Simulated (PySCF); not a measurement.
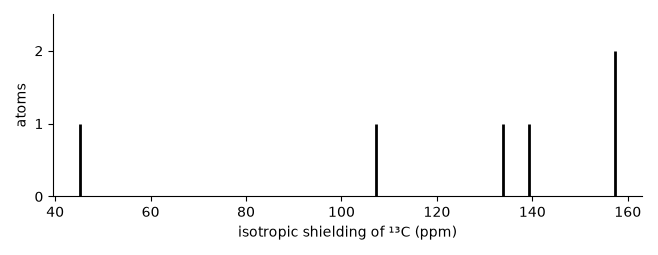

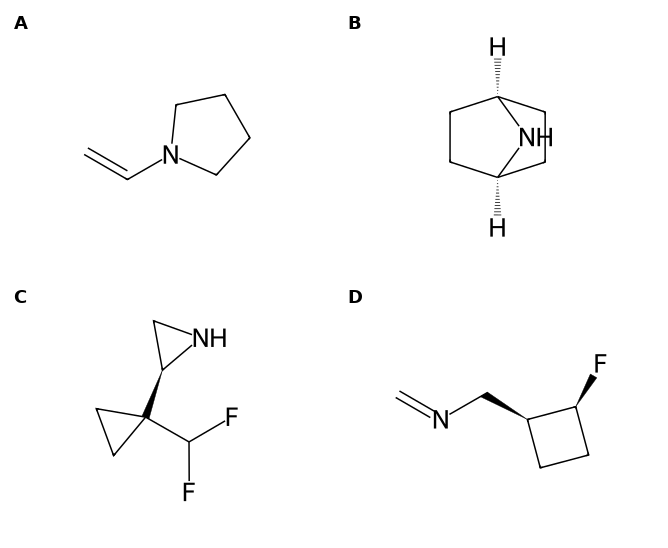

The sticks are computed shieldings of one of the molecules, for one fixed geometry (GFN2-xTB) with near-equal lines merged to their mean. Low shielding means a high chemical shift. Method: GIAO PBE0/pcSseg-1 NMR shielding, non-relativistic, gas phase (PySCF 2.14.0).

Question: Match the spectrum to a structure.

Answer: A, `C=CN1CCCC1`. Its 6 C atoms give lines at 45.2, 107.3, 133.8, 139.3, 157.3 (2 atoms) ppm.

Run times: 4 timed runs behind this (PBE0/pcSseg-1 NMR shielding; inputs of 18 atoms) took 20 to 48 s of wall time each, on one thread (processor not recorded).
